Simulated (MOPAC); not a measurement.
Geometry relaxation, with input and output: SiHOF (part 1 of 2)

The run: geometry relaxation of SiHOF, multiplicity 3, SMILES O[Si]F. Method and program: AM1, unrestricted, COSMO solvent methanol (MOPAC 23.2.5).

The geometry is that of the parent species in another charge or spin state. The geometry comes from this level: GFN2-xTB.

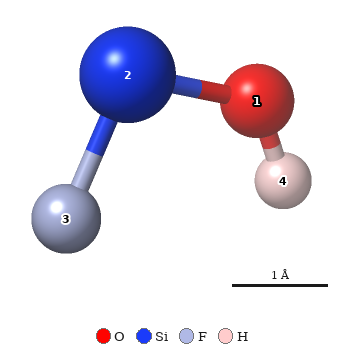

*The input geometry (ball-and-stick view, seen at a tilt; atoms are numbered from 1 in the order of the input).*

Bond lengths as drawn: F–Si 1.65 Å, H–O 0.96 Å and O–Si 1.61 Å.

## The input (job.mop)
```
CYCLES=200 TRIPLET EPS=32.6 GNORM=0.05 BFGS UHF AM1 AUX(PRECISION=9) THREADS=1
job FHOSi

O     -0.560720     0.735830    -0.178750
Si     0.270050     0.078240     1.029450
F      0.903200    -1.214360     0.226270
H     -0.612530     0.400300    -1.076970

AM1 TRIPLET EPS=32.6 UHF OLDGEO THERMO FORCE AUX(PRECISION=6) T=10M THREADS=1
vibrations at the optimised geometry
```

Run on 1 thread of Arm Neoverse V1, 24 GiB of memory available, shared host.

Run as:
```bash
mopac job.mop
```

## The program's output
```
MOPAC v23.2.5
AM1 CALCULATION RESULTS

 *  AM1        - The AM1 Hamiltonian to be used
 *  TRIPLET    - SPIN STATE DEFINED AS A TRIPLET
 *  UHF        - UNRESTRICTED HARTREE-FOCK CALCULATION
 *  EPS=32.6   - USE COSMO IMPLICIT SOLVATION MODEL
 *  BFGS       - USE THE BFGS GEOMETRY OPTIMIZER
 *  THREADS=1  - MULTI-THREADING NOT USED
 *  CYCLES=    - DO A MAXIMUM OF 200 STEPS
 *  GNORM      - EXIT WHEN GRADIENT NORM DROPS BELOW 0.050
 *  AUX        - OUTPUT AUXILIARY INFORMATION
CYCLES=200 TRIPLET EPS=32.6 GNORM=0.05 BFGS UHF AM1 AUX(PRECISION=9) THREADS=1
 job FHOSi

   ATOM   CHEMICAL          X               Y               Z
  NUMBER   SYMBOL      (ANGSTROMS)     (ANGSTROMS)     (ANGSTROMS)

     1       O         -0.56072000  *   0.73583000  *  -0.17875000  *
     2      Si          0.27005000  *   0.07824000  *   1.02945000  *
     3       F          0.90320000  *  -1.21436000  *   0.22627000  *
     4       H         -0.61253000  *   0.40030000  *  -1.07697000  *

          CARTESIAN COORDINATES

    NO.       ATOM           X           Y           Z

     1         O         -0.5607      0.7358     -0.1788
     2        Si          0.2701      0.0782      1.0294
     3         F          0.9032     -1.2144      0.2263
     4         H         -0.6125      0.4003     -1.0770

           Empirical Formula: H O Si F  =     4 atoms

      MOLECULAR POINT GROUP   :   Cs

 TRIPLET STATE CALCULATION

          UHF CALCULATION, NO. OF ALPHA ELECTRONS =   10
                           NO. OF BETA  ELECTRONS =    8

          Geometry optimization using BFGS
 CYCLE:     1 TIME:   0.008 TIME LEFT:  2.00D  GRAD.:    34.180 HEAT: -132.5446
 CYCLE:     2 TIME:   0.000 TIME LEFT:  2.00D  GRAD.:    16.791 HEAT: -133.1898
 CYCLE:     3 TIME:   0.008 TIME LEFT:  2.00D  GRAD.:    14.789 HEAT: -133.4664
 CYCLE:     4 TIME:   0.000 TIME LEFT:  2.00D  GRAD.:    31.077 HEAT: -133.9497
 CYCLE:     5 TIME:   0.008 TIME LEFT:  2.00D  GRAD.:    17.317 HEAT: -134.6109
 CYCLE:     6 TIME:   0.000 TIME LEFT:  2.00D  GRAD.:    16.093 HEAT: -134.8897
 CYCLE:     7 TIME:   0.008 TIME LEFT:  2.00D  GRAD.:     3.852 HEAT: -135.0001
 CYCLE:     8 TIME:   0.008 TIME LEFT:  2.00D  GRAD.:    14.215 HEAT: -135.1107
 CYCLE:     9 TIME:   0.008 TIME LEFT:  2.00D  GRAD.:     7.977 HEAT: -135.1441
 CYCLE:    10 TIME:   0.008 TIME LEFT:  2.00D  GRAD.:     7.924 HEAT: -135.1444
 CYCLE:    11 TIME:   0.008 TIME LEFT:  2.00D  GRAD.:     7.863 HEAT: -135.1446
 CYCLE:    12 TIME:   0.008 TIME LEFT:  2.00D  GRAD.:     4.029 HEAT: -135.1523
 CYCLE:    13 TIME:   0.000 TIME LEFT:  2.00D  GRAD.:     2.943 HEAT: -135.1652
 CYCLE:    14 TIME:   0.016 TIME LEFT:  2.00D  GRAD.:     2.788 HEAT: -135.1656
 CYCLE:    15 TIME:   0.008 TIME LEFT:  2.00D  GRAD.:     4.051 HEAT: -135.1661
 CYCLE:    16 TIME:   0.000 TIME LEFT:  2.00D  GRAD.:     4.506 HEAT: -135.1676
 CYCLE:    17 TIME:   0.008 TIME LEFT:  2.00D  GRAD.:     4.081 HEAT: -135.1682
 CYCLE:    18 TIME:   0.000 TIME LEFT:  2.00D  GRAD.:     4.061 HEAT: -135.1682
 CYCLE:    19 TIME:   0.008 TIME LEFT:  2.00D  GRAD.:     3.995 HEAT: -135.1682
 CYCLE:    20 TIME:   0.008 TIME LEFT:  2.00D  GRAD.:     3.975 HEAT: -135.1683

                    NO POINT LOWER IN ENERGY THAN THE STARTING POINT
                    COULD BE FOUND IN THE LINE MINIMIZATION
 CYCLE:    21 TIME:   0.016 TIME LEFT:  2.00D  GRAD.:     4.018 HEAT: -135.1683
 CYCLE:    22 TIME:   0.008 TIME LEFT:  2.00D  GRAD.:     3.781 HEAT: -135.1691
 CYCLE:    23 TIME:   0.016 TIME LEFT:  2.00D  GRAD.:     3.746 HEAT: -135.1692
 CYCLE:    24 TIME:   0.016 TIME LEFT:  2.00D  GRAD.:     3.709 HEAT: -135.1694

                    NO POINT LOWER IN ENERGY THAN THE STARTING POINT
                    COULD BE FOUND IN THE LINE MINIMIZATION
 CYCLE:    25 TIME:   0.016 TIME LEFT:  2.00D  GRAD.:     3.817 HEAT: -135.1694

                    NO POINT LOWER IN ENERGY THAN THE STARTING POINT
                    COULD BE FOUND IN THE LINE MINIMIZATION

                    SINCE COS WAS JUST RESET,THE SEARCH IS BEING ENDED

 -------------------------------------------------------------------------------
 CYCLES=200 TRIPLET EPS=32.6 GNORM=0.05 BFGS UHF AM1 AUX(PRECISION=9) THREADS=1
 job FHOSi

     THE LINE MINIMIZATION FAILED TWICE IN A ROW.   TAKE CARE!
     SCF FIELD WAS ACHIEVED

                              AM1 CALCULATION

          FINAL HEAT OF FORMATION =       -135.16944 KCAL/MOL =    -565.54893 KJ/MOL
          VAN DER WAALS AREA      =         90.34 SQUARE ANGSTROMS

          DIELECTRIC ENERGY       =         -0.25330 EV
          COSMO AREA              =         90.34 SQUARE ANGSTROMS
          COSMO VOLUME            =         76.73 CUBIC ANGSTROMS

          GRADIENT NORM           =          3.70906          =       1.85453 PER ATOM
          IONIZATION POTENTIAL    =          7.722633 EV
          ALPHA SOMO LUMO (EV)    =         -7.723  1.138
          BETA  SOMO LUMO (EV)    =        -12.584 -0.346
          NO. OF ALPHA ELECTRONS  =         10
          NO. OF BETA  ELECTRONS  =          8
          MOLECULAR WEIGHT        =         64.0912         POINT GROUP:  C1

          MOLECULAR DIMENSIONS (Angstroms)

            Atom       Atom       Distance
            H     4    F     3     2.90317
            F     3   Si     2     1.27299
            O     1   Si     2     0.15509

          SCF CALCULATIONS        =         95

          WALL-CLOCK TIME         =      0.211 SECONDS
          COMPUTATION TIME        =      0.207 SECONDS

       FINAL  POINT  AND  DERIVATIVES

   PARAMETER     ATOM    TYPE            VALUE        GRADIENT
      1          1  O    CARTESIAN X    -0.651289     -1.104745  KCAL/ANGSTROM
      2          1  O    CARTESIAN Y     0.952002     -1.686009  KCAL/ANGSTROM
      3          1  O    CARTESIAN Z    -0.212096     -0.044889  KCAL/ANGSTROM
      4          2 Si    CARTESIAN X     0.290533      1.097709  KCAL/ANGSTROM
      5          2 Si    CARTESIAN Y     0.037378     -0.730098  KCAL/ANGSTROM
      6          2 Si    CARTESIAN Z     0.946020     -1.567414  KCAL/ANGSTROM
      7          3  F    CARTESIAN X     1.023434     -0.670898  KCAL/ANGSTROM
      8          3  F    CARTESIAN Y    -1.268441      0.785229  KCAL/ANGSTROM
      9          3  F    CARTESIAN Z     0.365897      0.730562  KCAL/ANGSTROM
     10          4  H    CARTESIAN X    -0.832223      0.677935  KCAL/ANGSTROM
     11          4  H    CARTESIAN Y     0.482159      1.630878  KCAL/ANGSTROM
     12          4  H    CARTESIAN Z    -1.019863      0.881741  KCAL/ANGSTROM

   ATOM   CHEMICAL          X               Y               Z
  NUMBER   SYMBOL      (ANGSTROMS)     (ANGSTROMS)     (ANGSTROMS)

     1       O         -0.65128899  *   0.95200184  *  -0.21209566  *
     2      Si          0.29053252  *   0.03737840  *   0.94602011  *
     3       F          1.02343368  *  -1.26844138  *   0.36589724  *
     4       H         -0.83222274  *   0.48215888  *  -1.01986279  *

                             CARTESIAN COORDINATES

   1    O       -0.651288987     0.952001838    -0.212095662
   2   Si        0.290532524     0.037378401     0.946020114
   3    F        1.023433676    -1.268441380     0.365897237
   4    H       -0.832222741     0.482158882    -1.019862790

           Empirical Formula: H O Si F  =     4 atoms

      MOLECULAR POINT GROUP   :   C1

          ALPHA EIGENVALUES
 -48.25002 -35.75317 -18.01905 -16.81524 -15.65947 -15.51623 -13.41008 -13.14668
 -10.06505  -7.72263   1.13788   2.11919   5.90120

           BETA EIGENVALUES
 -47.79441 -35.64257 -17.65642 -16.36514 -14.98995 -14.89278 -13.28008 -12.58436
  -0.34582   0.15188   2.03020   3.02954   6.05122

              NET ATOMIC CHARGES AND DIPOLE CONTRIBUTIONS

  ATOM NO.   TYPE          CHARGE      No. of ELECS.   s-Pop       p-Pop
    1          O          -0.625578        6.6256     1.85229     4.77329
    2         Si           0.800863        3.1991     0.92963     2.26951
    3          F          -0.426973        7.4270     1.87509     5.55188
    4          H           0.251689        0.7483     0.74831
 DIPOLE           X         Y         Z       TOTAL
 POINT-CHG.    -0.030     0.467     2.293     2.340
 HYBRID         0.026    -0.814    -1.423     1.639
 SUM           -0.004    -0.346     0.870     0.937

          ATOMIC ORBITAL ELECTRON POPULATIONS

     Atom    s        px        py        pz
    1  O   1.85229   1.79939   1.59885   1.37504
    2 Si   0.92963   0.88966   0.64905   0.73080
    3  F   1.87509   1.88513   1.77613   1.89062
    4  H   0.74831

                    (SZ)    =    1.000000
                    (S**2)  =    2.003821

          ATOMIC ORBITAL SPIN POPULATIONS

    Atom   Total    s     px     py     pz
         Atomic
    1  O  0.0277  0.004  0.028 -0.008  0.005
    2 Si  1.8506  0.518  0.556  0.330  0.446
    3  F  0.1042  0.001  0.040  0.016  0.047
    4  H  0.0175  0.018

                              AM1 CALCULATION RESULTS

 *  AM1        - The AM1 Hamiltonian to be used
 *  TRIPLET    - SPIN STATE DEFINED AS A TRIPLET
 *  UHF        - UNRESTRICTED HARTREE-FOCK CALCULATION
 *  EPS=32.6   - USE COSMO IMPLICIT SOLVATION MODEL
 *  OLDGEO     - PREVIOUS GEOMETRY TO BE USED
 *  FORCE      - FORCE CALCULATION SPECIFIED
 *  THREADS=1  - MULTI-THREADING NOT USED
 *  AUX        - OUTPUT AUXILIARY INFORMATION
 *  THERMO     - THERMODYNAMIC QUANTITIES TO BE CALCULATED
AM1 TRIPLET EPS=32.6 UHF OLDGEO THERMO FORCE AUX(PRECISION=6) T=10M THREADS=1
 vibrations at the optimised geometry

   ATOM   CHEMICAL          X               Y               Z
  NUMBER   SYMBOL      (ANGSTROMS)     (ANGSTROMS)     (ANGSTROMS)

     1       O         -0.65128899  *   0.95200184  *  -0.21209566  *
     2      Si          0.29053252  *   0.03737840  *   0.94602011  *
     3       F          1.02343368  *  -1.26844138  *   0.36589724  *
     4       H         -0.83222274  *   0.48215888  *  -1.01986279  *

          CARTESIAN COORDINATES

    NO.       ATOM           X           Y           Z

     1         O         -0.6513      0.9520     -0.2121
     2        Si          0.2905      0.0374      0.9460
     3         F          1.0234     -1.2684      0.3659
     4         H         -0.8322      0.4822     -1.0199

           Empirical Formula: H O Si F  =     4 atoms

      MOLECULAR POINT GROUP   :   C1

 TRIPLET STATE CALCULATION

          UHF CALCULATION, NO. OF ALPHA ELECTRONS =   10
                           NO. OF BETA  ELECTRONS =    8

          HEAT OF FORMATION =    -135.164972 KCALS/MOLE

          CARTESIAN COORDINATE DERIVATIVES

   NUMBER  ATOM         X            Y            Z

     1       O      0.516924     0.892731    -1.588274
     2      Si     -0.131517     1.993083     0.779060
     3       F     -0.378159    -1.376107    -0.466532
     4       H     -0.007248    -1.509708     1.275746

 DIPOLE           X         Y         Z       TOTAL
 POINT-CHG.     1.257    -1.955    -0.273     2.340
 HYBRID        -0.502     1.556    -0.113     1.639
 SUM            0.755    -0.398    -0.386     0.937

          GRADIENT NORM =   3.78742

                              **** WARNING ****

           GRADIENT IS VERY LARGE FOR A THERMO CALCULATION
           RESULTS ARE LIKELY TO BE INACCURATE IF THERE ARE
           ANY LOW-LYING VIBRATIONS (LESS THAN ABOUT 400CM-1)
           GRADIENT NORM SHOULD BE LESS THAN ABOUT 1.0 FOR THERMO
           TO GIVE ACCURATE RESULTS

          MOLECULAR WEIGHT =   64.09

          ROTATIONAL CONSTANTS IN CM(-1)

          A =    1.19051373   B =    0.23346210   C =    0.19538167

           PRINCIPAL MOMENTS OF INERTIA IN UNITS OF 10**(-40)*GRAM-CM**2

          A =       23.5132   B =      119.9028   C =      143.2721

          ORIENTATION OF MOLECULE IN FORCE CALCULATION

    NO.       ATOM         X         Y         Z

     1          O      -1.4854   -0.4427    0.0036
     2         Si       0.2653   -0.4427    0.0036
     3          F       0.9580    1.0061    0.0036
     4          H      -1.8716    0.3974   -0.2224

    FIRST DERIVATIVES WILL BE USED IN THE CALCULATION OF SECOND DERIVATIVES

          ESTIMATED TIME TO COMPLETE CALCULATION =        0.19 SECONDS

    FOR POINT-GROUP C1   THERE ARE   1 UNIQUE SYMMETRY FUNCTIONS.

 STEP:   1 TIME =     0.00 SECS, INTEGRAL =      0.00 TIME LEFT:    600.00
 STEP:   2 TIME =     0.01 SECS, INTEGRAL =      0.01 TIME LEFT:    599.99
 STEP:   3 TIME =     0.01 SECS, INTEGRAL =      0.02 TIME LEFT:    599.98
 STEP:   4 TIME =     0.00 SECS, INTEGRAL =      0.02 TIME LEFT:    599.98
 STEP:   5 TIME =     0.01 SECS, INTEGRAL =      0.02 TIME LEFT:    599.98
 STEP:   6 TIME =     0.00 SECS, INTEGRAL =      0.02 TIME LEFT:    599.98
 STEP:   7 TIME =     0.01 SECS, INTEGRAL =      0.03 TIME LEFT:    599.97
 STEP:   8 TIME =     0.01 SECS, INTEGRAL =      0.04 TIME LEFT:    599.96
 STEP:   9 TIME =     0.00 SECS, INTEGRAL =      0.04 TIME LEFT:    599.96
 STEP:  10 TIME =     0.01 SECS, INTEGRAL =      0.05 TIME LEFT:    599.95
 STEP:  11 TIME =     0.00 SECS, INTEGRAL =      0.05 TIME LEFT:    599.95
 STEP:  12 TIME =     0.01 SECS, INTEGRAL =      0.05 TIME LEFT:    599.95

(To convert to Hartree/Bohr^2, multiply by (10^(-21) x N x a0^2)/(4.184 x 627.51) =  0.0642)

           FORCE MATRIX IN MILLIDYNES/ANGSTROM

                  O  1      Si  2       F  3       H  4
 ------------------------------------------------------
     O    1   8.935545
    Si    2   4.090058  11.000339
     F    3   0.323660   9.028953   9.149049
     H    4   6.841820   0.617142   0.081386   7.087795

          HEAT OF FORMATION =    -135.164972 KCALS/MOLE

          ZERO POINT ENERGY       9.779 KCAL/MOL

         NOTE: SYSTEM IS NOT A GROUND STATE, THEREFORE ZERO POINT
         ENERGY IS NOT MEANINGFULL. ZERO POINT ENERGY PRINTED
         DOES NOT INCLUDE THE  1 IMAGINARY FREQUENCIES

           NORMAL COORDINATE ANALYSIS (Total motion = 1 Angstrom)

   Root No.       1         2         3         4         5         6

                 1 A       2 A       3 A       4 A       5 A       6 A

                -385.5     251.0     830.3    1012.0    1181.0    3566.4

           1   -0.0021   -0.0867    0.4089    0.0046    0.0750    0.0243
           2   -0.0183   -0.1979    0.0248   -0.0528    0.0127   -0.0505
           3   -0.0770    0.0006   -0.0066    0.0121   -0.0023    0.0133
           4   -0.0000   -0.0931   -0.1934   -0.0355   -0.1726    0.0010
           5    0.0021    0.1324    0.0599    0.0146   -0.2914   -0.0006
           6    0.0325   -0.0017    0.0015   -0.0039    0.0007    0.0003
           7    0.0024    0.2253   -0.0500    0.0044    0.1973   -0.0006
           8    0.0008   -0.0141   -0.0978    0.0052    0.4233   -0.0002
           9   -0.0274    0.0030   -0.0003   -0.0005   -0.0001   -0.0001
          10   -0.0124   -0.2756   -0.1580    0.8326   -0.0991   -0.4035
          11    0.2165   -0.2841   -0.2184    0.3346   -0.0616    0.8215
          12    0.8329   -0.0195    0.0677   -0.0725    0.0191   -0.2169

           MASS-WEIGHTED COORDINATE ANALYSIS (NORMAL COORDINATES)

   Root No.       1         2         3         4         5         6

                 1 A       2 A       3 A       4 A       5 A       6 A

                -385.5     251.0     830.3    1012.0    1181.0    3566.4

           1   -0.0087   -0.2146    0.8034    0.0193    0.1097    0.0998
           2   -0.0775   -0.4899    0.0487   -0.2218    0.0186   -0.2078
           3   -0.3264    0.0016   -0.0130    0.0508   -0.0034    0.0549
           4   -0.0002   -0.3056   -0.5035   -0.1975   -0.3347    0.0057
           5    0.0117    0.4345    0.1559    0.0811   -0.5649   -0.0033
           6    0.1826   -0.0055    0.0040   -0.0218    0.0013    0.0015
           7    0.0112    0.6079   -0.1072    0.0202    0.3147   -0.0026
           8    0.0038   -0.0380   -0.2094    0.0237    0.6750   -0.0007
           9   -0.1266    0.0080   -0.0006   -0.0025   -0.0001   -0.0006
          10   -0.0132   -0.1713   -0.0779    0.8778   -0.0364   -0.4167
          11    0.2303   -0.1766   -0.1077    0.3528   -0.0226    0.8485
          12    0.8858   -0.0121    0.0334   -0.0765    0.0070   -0.2240

          DESCRIPTION OF VIBRATIONS

 VIBRATION          1    1A          ATOM PAIR     ENERGY CONTRIBUTION    RADIAL
 FREQUENCY          -385.51         O 1 -- H 4         -99.3% (-98.8%)      0.0%
 TRANSITION DIPOLE   1.0700         O 1 -- Si2          -0.6% ( -7.8%)      0.0%
 TRAVEL (Ang.)       0.4298
 REDUCED MASS        0.9467
 EFFECTIVE MASS      1.4924
 FORCE CONSTANT     -0.0829

 VIBRATION          2    2A          ATOM PAIR     ENERGY CONTRIBUTION    RADIAL
 FREQUENCY           250.99         O 1 -- Si2         +65.7% (170.0%)      1.0%
 TRANSITION DIPOLE   1.6176         Si2 -- F 3         +19.3% ( 92.2%)      0.1%
 TRAVEL (Ang.)       0.2087         O 1 -- H 4         +15.0% ( 81.3%)     68.6%
 REDUCED MASS        6.1656
 EFFECTIVE MASS     38.5764
 FORCE CONSTANT      0.2288

 VIBRATION          3    3A          ATOM PAIR     ENERGY CONTRIBUTION    RADIAL
 FREQUENCY           830.34         O 1 -- Si2         +61.7% (100.8%)     99.3%
 TRANSITION DIPOLE   3.0627         O 1 -- H 4         +29.4% ( 69.5%)      5.4%
 TRAVEL (Ang.)       0.0953         Si2 -- F 3          +8.9% ( 38.3%)      8.7%
 REDUCED MASS        8.9454
 EFFECTIVE MASS     19.7252
 FORCE CONSTANT      3.6338

 VIBRATION          4    4A          ATOM PAIR     ENERGY CONTRIBUTION    RADIAL
 FREQUENCY          1012.05         O 1 -- H 4         +93.4% ( 95.7%)      3.3%
 TRANSITION DIPOLE   0.3793         O 1 -- Si2          +5.3% ( 22.8%)     32.6%
 TRAVEL (Ang.)       0.2690         Si2 -- F 3          +1.3% ( 11.3%)      3.5%
 REDUCED MASS        0.9210
 EFFECTIVE MASS      2.3402
 FORCE CONSTANT      0.5558

 VIBRATION          5    5A          ATOM PAIR     ENERGY CONTRIBUTION    RADIAL
 FREQUENCY          1181.02         Si2 -- F 3         +81.7% ( 98.9%)     99.9%
 TRANSITION DIPOLE   4.1145         O 1 -- Si2         +17.8% ( 46.2%)     36.7%
 TRAVEL (Ang.)       0.0718         O 1 -- H 4          +0.5% (  7.8%)      1.8%
 REDUCED MASS       11.0662
 EFFECTIVE MASS     22.6204
 FORCE CONSTANT      9.0941

 VIBRATION          6    6A          ATOM PAIR     ENERGY CONTRIBUTION    RADIAL
 FREQUENCY          3566.39         O 1 -- H 4         +99.6% (100.0%)     99.9%
 TRANSITION DIPOLE   1.1033         O 1 -- Si2          +0.4% (  6.0%)     16.6%
 TRAVEL (Ang.)       0.1412
 REDUCED MASS        0.9482
 EFFECTIVE MASS      1.3761
 FORCE CONSTANT      7.1060

      SYMMETRY NUMBER FOR POINT-GROUP C1  =  1

          SYSTEM IS A GROUND STATE

 vibrations at the optimised geometry

          MOLECULE IS NOT LINEAR

          THERE ARE  6 GENUINE VIBRATIONS IN THIS SYSTEM
          THIS THERMODYNAMICS CALCULATION IS LIMITED TO
          MOLECULES WHICH HAVE NO INTERNAL ROTATIONS

                    CALCULATED THERMODYNAMIC PROPERTIES
                                          *
   TEMP. (K)   PARTITION FUNCTION   H.O.F.    ENTHALPY  HEAT CAPACITY ENTROPY
                                   KCAL/MOL   CAL/MOLE    CAL/K/MOL  CAL/K/MOL
```
